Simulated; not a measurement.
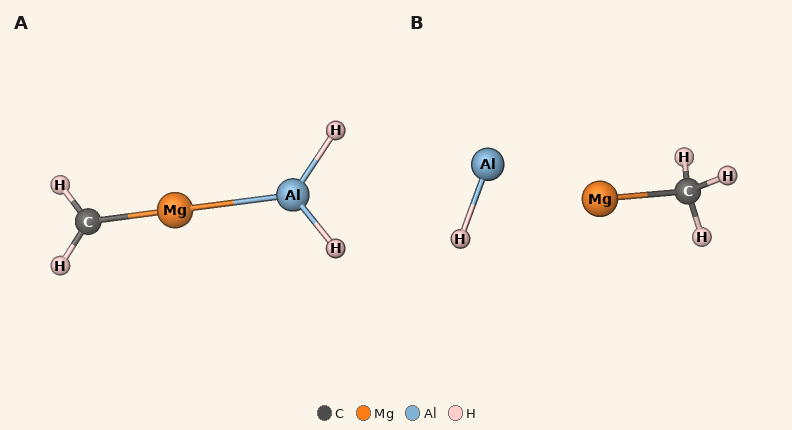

2 stationary structures of one formula. State: charge −1, singlet. Geometries: PBE0-D4/def2-TZVPD. Electronic energies: RHF-CCSD(T) (frozen core)/def2-TZVPPD, without zero-point energy. No frequency run is at hand to confirm each as a minimum. Each is one conformer, not always the lowest.

Which structure is the most stable?

Answer. B is lowest; A lies 1.124 eV above it.

Give E(B) − E(A) in eV at these levels too: r2SCAN-D4/def2-TZVPPD; RHF-CCSD(T) (frozen core)/def2-TZVPPD; B3LYP-D4/def2-TZVPPD; ωB97M-V/def2-TZVPPD; PBE0-D4/def2-TZVPPD; PBE0-D4/def2-TZVPD; PBE-D4/def2-TZVPPD.

```
                                level  E(B) − E(A) (eV)
                r2SCAN-D4/def2-TZVPPD            −1.022
RHF-CCSD(T) (frozen core)/def2-TZVPPD            −1.124
                 B3LYP-D4/def2-TZVPPD            −1.153
                  ωB97M-V/def2-TZVPPD            −1.351
                  PBE0-D4/def2-TZVPPD            −1.285
                   PBE0-D4/def2-TZVPD            −1.277
                   PBE-D4/def2-TZVPPD            −1.098
```

Run times: 14 timed runs behind this (inputs of 7 atoms) took 1.9 to 71 s of wall time each (median 4.8 s), on 2 threads of Arm Neoverse V1. Among them: PBE-D4/def2-TZVPPD (2 runs), 1.9 to 2.7 s each; PBE0-D4/def2-TZVPD, 71 s. This isn't a like-for-like benchmark. The hosts were shared with other jobs. The program was a development build.
